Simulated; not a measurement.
**F2GeHSi (SMILES F[SiH][Ge][F]) (doublet): density, localisation and related maps**

Input file:

```
crystal:
  periodic: [false, false, false]
  atoms:
    - {symbol: F, position_ang: [-0.458525, 0.921841, 1.485795]}
    - {symbol: F, position_ang: [-0.373576, -1.541560, -2.307817]}
    - {symbol: Ge, position_ang: [-1.750779, -0.916981, -1.349513]}
    - {symbol: Si, position_ang: [-0.104949, 0.052393, 0.147605]}
    - {symbol: H, position_ang: [1.392379, 0.000667, 0.072051]}
basis:
  gaussian:
    orbitals: def2-TZVPD
magnetization:
  spin_polarized: true
  initial_magnetization: 1
hamiltonian:
  xc: {name: PBE0}
output: {forces: true, orbitals: {seedname: orbitals}}
```

Command:

```sh
dft run input.yaml --threads 1 --pin off --max-ram 2610MiB --events-out events.jsonl --progress --plain --runs-dir runs
```

Geometry: B3LYP-D3(BJ)/def2-SVP.

The calculation used isolated molecule in a Gaussian basis; Kohn-Sham density functional theory, functional PBE0.

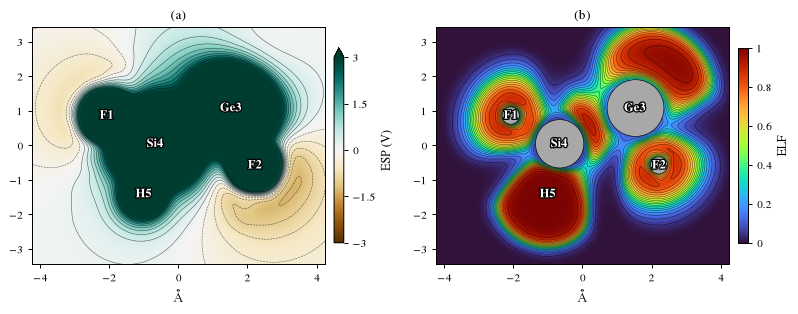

Figure 1. (a) molecular electrostatic potential; (b) ELF on the molecular plane. Grey discs cover the atomic cores in the ELF map.

### Read the bonding off the picture.

Atoms in the plane: F, Ge, Si and H. Si–F (1.63 Å): the ELF peaks at about 0.85 in the valence shell of F, 0.6 Å from its nucleus, and is about 0.55 at the midpoint. Ge–F (1.79 Å): the ELF peaks at about 0.80 in the valence shell of F, 0.5 Å from its nucleus, and is about 0.25 at the midpoint. Si–Ge (2.43 Å): the ELF peaks at about 0.90 between the atoms: a shared electron pair. Si–H (1.50 Å): the ELF climbs to about 1 towards the hydrogen, as it does in any bond to H. The ELF also peaks beside F2 and F1, away from the bonds: non-bonding electrons, paired or unpaired. In this plane, outside the dense part of the molecule, the potential is most negative (−1.3 V) near F2.

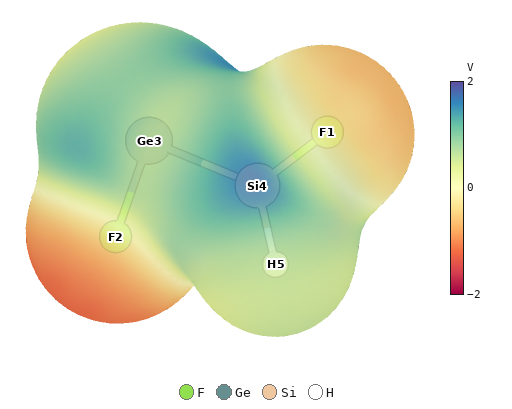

Figure 2. The molecular electrostatic potential painted on the density surface at 0.002 e/bohr³, seen at a tilt; the colour scale runs from red (negative) to blue (positive).

### Where is the surface potential most negative and most positive?

The most negative region (about −1.2 V) lies over F2, the most positive (about +1.6 V) over Si4.

### What dipole moment does the calculation give?

Its dipole moment is 0.86 D.

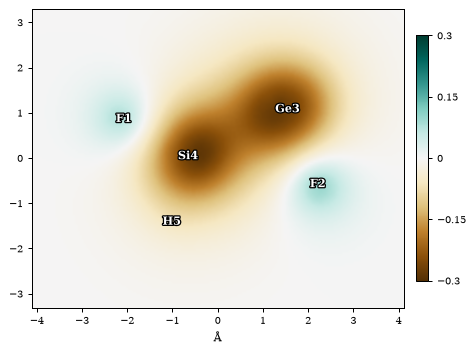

Figure 3. The LUMO (β) on a plane 0.8 Å above the molecular plane (values in Å⁻³ᐟ²; the overall sign is arbitrary).

### What is the character of this orbital?

By Hirshfeld shares it lies mainly on Ge3 (about 50 %) and Si4 (about 40 %); it changes sign across the molecular plane (π type); π-bonding across Ge3–Si4. Its energy is −3.45 eV.

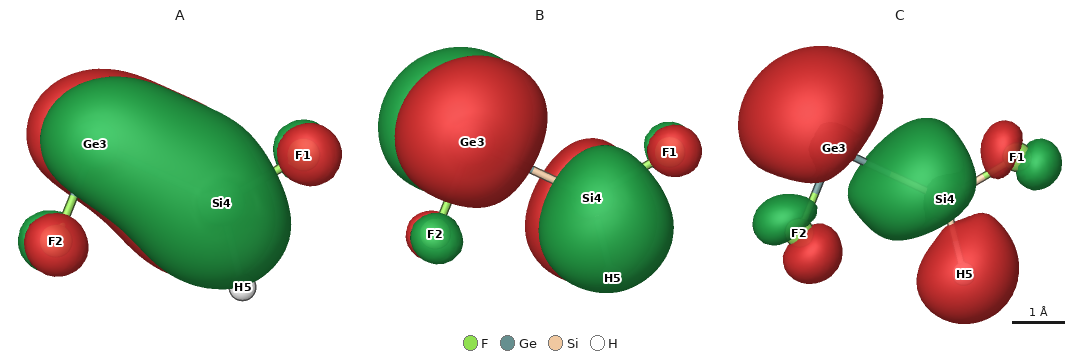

Figure 4. Three frontier orbitals at ±0.08 Å⁻³ᐟ² (green and red are the two phases), in no order.

### Order the three orbitals by energy and name them. All are α orbitals.

C is the HOMO−1 (α) (−7.54 eV). By Hirshfeld shares it lies mainly on Ge3 (about 50 %), Si4 (about 30 %), H5 (about 10 %) and F2 (about 10 %); it is symmetric in the molecular plane (an in-plane orbital: σ, lone-pair or in-plane π type). A is the HOMO (α) (−6.17 eV). Its weight (Hirshfeld) is mainly on Si4 (about 50 %) and Ge3 (about 40 %); it changes sign across the molecular plane (π type); π-bonding across Ge3–Si4. B is the LUMO (α) (−2.37 eV). It lies mainly on Ge3 (about 55 %) and Si4 (about 35 %); it changes sign across the molecular plane (π type); π-antibonding (a node) across Ge3–Si4.

### What is the gap between the highest occupied and lowest empty α orbitals?

3.80 eV between the orbital energies.

Timing: the run behind this (5 atoms in its input) took 11 s of wall time on one thread of Intel Xeon 6975P-C (Granite Rapids). The host was shared, so the time is rough. The program was a development build.
